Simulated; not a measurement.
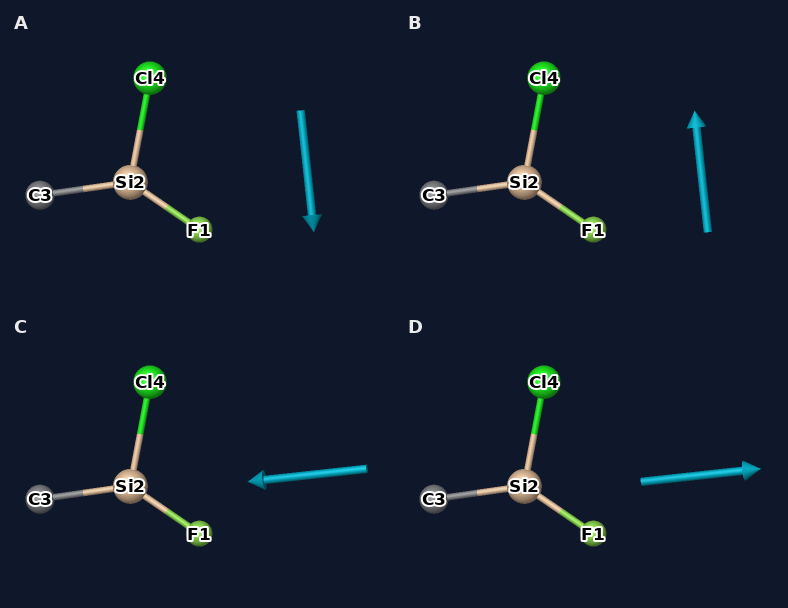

The same molecule four times, each with an arrow. Computed geometry: PBE-D4/def2-SVP optimisation. No frequency run is at hand to confirm it as a minimum. Method: RKS PBE-D4/def2-SVP.

> Which arrow points along the dipole moment, from the negative to the positive end?

D. The dipole moment is 1.58 D; it points from the side of C3 to the side of F1 (the outermost atoms at the two ends).

Cost: the run behind this (4 atoms in its input) took 20 s of wall time on 2 threads of Arm Neoverse V2. The host was shared with other jobs. The program was a development build.
